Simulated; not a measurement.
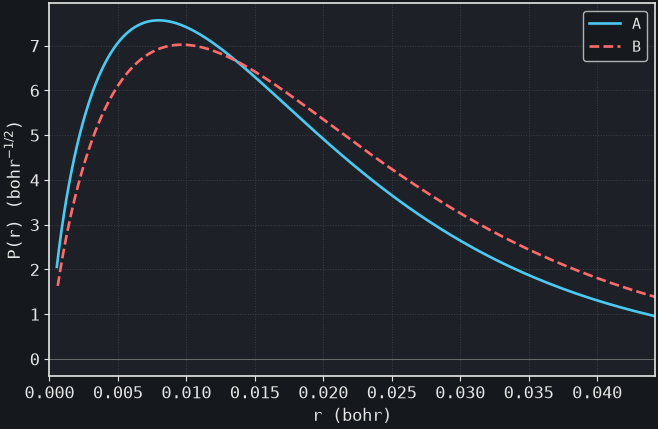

Two nuclei with the same 15 electrons, [Ne] 3s2 3p3, were computed: Bi⁶⁸⁺; Np⁷⁸⁺. All numbers are computed, not measured: scalar-relativistic Kohn-Sham, r2SCAN, spin-unpolarised, spherical densities, finite nucleus (the in-house radial solver).

The plot shows P(r) = r R(r) of the 1s orbital in both runs (large components where relativistic).

Question: Assign A and B.

Answer: A is Np⁷⁸⁺ (⟨r⟩ = 0.0134 bohr, eigenvalue −126.5 keV); B is Bi⁶⁸⁺ (⟨r⟩ = 0.0158 bohr, eigenvalue −96.62 keV). The larger nuclear charge pulls the orbital in.

Two timed runs behind this needed 0.06 s of wall time each, on one thread (processor not recorded).
